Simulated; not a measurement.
# C₄H₁₄AuClP₂: what the fields show

Input file:

```
crystal:
  periodic: [false, false, false]
  atoms:
    - symbol: C
      position_ang: [-3.349009, 1.056199, -1.486618]
    - symbol: C
      position_ang: [-2.614885, -1.746890, -0.311962]
    - symbol: C
      position_ang: [0.053147, 1.944333, -1.161108]
    - symbol: C
      position_ang: [0.730561, -0.632095, -0.084265]
    - symbol: Au
      position_ang: [-1.343177, 1.283260, 1.969046]
    - symbol: Cl
      position_ang: [-2.192314, 1.922265, 4.032414]
    - symbol: P
      position_ang: [-2.312999, -0.457412, -1.584799]
    - symbol: P
      position_ang: [-0.638886, 0.605324, -0.095752]
    - symbol: H
      position_ang: [-4.382475, 0.810048, -1.769370]
    - symbol: H
      position_ang: [-3.306548, 1.474456, -0.470984]
    - symbol: H
      position_ang: [-2.951418, 1.795594, -2.197583]
    - symbol: H
      position_ang: [-1.185734, -0.532174, -2.467281]
    - symbol: H
      position_ang: [-3.159019, -1.102648, -2.596053]
    - symbol: H
      position_ang: [-2.580917, -1.298794, 0.691185]
    - symbol: H
      position_ang: [-1.823962, -2.507156, -0.393717]
    - symbol: H
      position_ang: [-3.587802, -2.223458, -0.498798]
    - symbol: H
      position_ang: [1.007256, 2.310857, -0.753753]
    - symbol: H
      position_ang: [0.227172, 1.574349, -2.186993]
    - symbol: H
      position_ang: [-0.650563, 2.788254, -1.194851]
    - symbol: H
      position_ang: [1.661677, -0.177857, 0.286276]
    - symbol: H
      position_ang: [0.467762, -1.465296, 0.583021]
    - symbol: H
      position_ang: [0.909945, -1.023079, -1.101407]
basis:
  gaussian:
    orbitals: def2-SVPD
hamiltonian:
  xc: pbe0
output: {forces: true, orbitals: {seedname: orbitals}}
```

Run with:

```sh
dft run input.yaml --threads 8 --pin off --max-ram 27840MiB --events-out events.jsonl --progress --plain --runs-dir runs
```

Geometry: B3LYP-D3(BJ)/def2-SVP; core potentials replace the inner electrons of Au.

The calculation used isolated molecule in a Gaussian basis; Kohn-Sham density functional theory, functional PBE0.

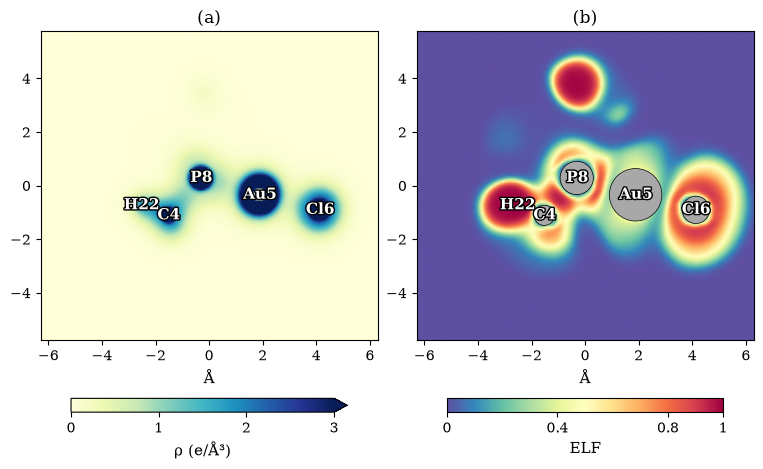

Figure 1. (a) electron density; (b) electron localisation function on the plane of atoms C4, P8 and Au5. Grey discs cover the atomic cores in the ELF map.

> Interpret the plot.

- The plane passes through C, Au, Cl, P and H nuclei.
- C–P (1.85 Å): ρ at the midpoint is about 1.1 e/Å³; the ELF peaks at about 0.95 between the atoms; a covalent bond.
- P–Au (2.28 Å): ρ is about 0.77 e/Å³ halfway; the ELF peaks at about 0.85 between the atoms.
- Au–Cl (2.32 Å): ρ is about 0.61 e/Å³ halfway; the ELF peaks at about 0.80 in the valence shell of Cl, 0.8 Å from its nucleus, and is about 0.30 at the midpoint.
- C–H (1.10 Å): ρ is about 1.9 e/Å³ halfway; the ELF climbs to about 1 towards the hydrogen, as it does in any bond to H: an ordinary covalent bond to hydrogen.

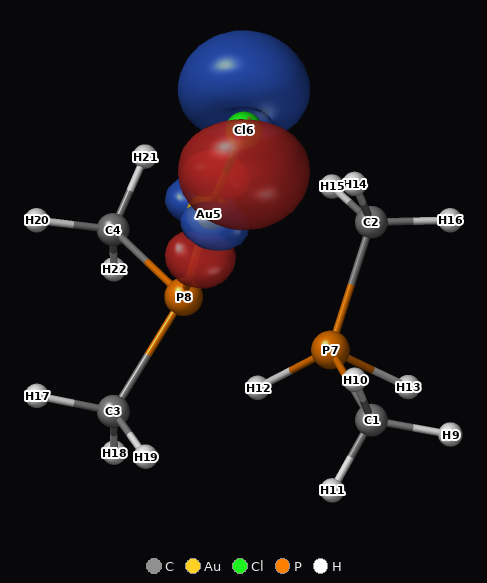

Figure 2. The HOMO−1 at ±0.2 Å⁻³ᐟ² (blue and red are the two phases), seen at a tilt.

> Describe this orbital and give its energy.

It lies mainly on Cl6 (about 80 %) and Au5 (about 20 %). Its energy is −6.71 eV.

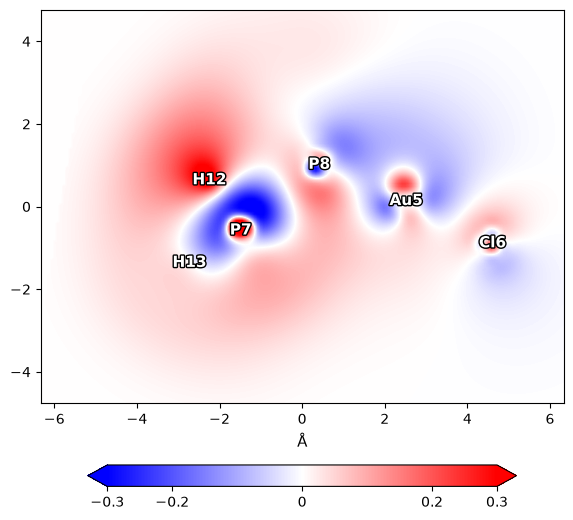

Figure 3. One frontier orbital on the plane of atoms H12, P7 and H13 (values in Å⁻³ᐟ²; the overall sign is arbitrary).

> Which orbital is it: HOMO or LUMO?

The LUMO, at −0.53 eV. By Hirshfeld shares it lies mainly on H12 (about 20 %), P7 (about 20 %), Au5 (about 5 %) and P8 (about 5 %).

The run behind this (22 atoms in its input) needed 12 s (wall time) on 8 threads of AMD EPYC 7R43 (Zen 3). The host was shared, and the program was a development build.
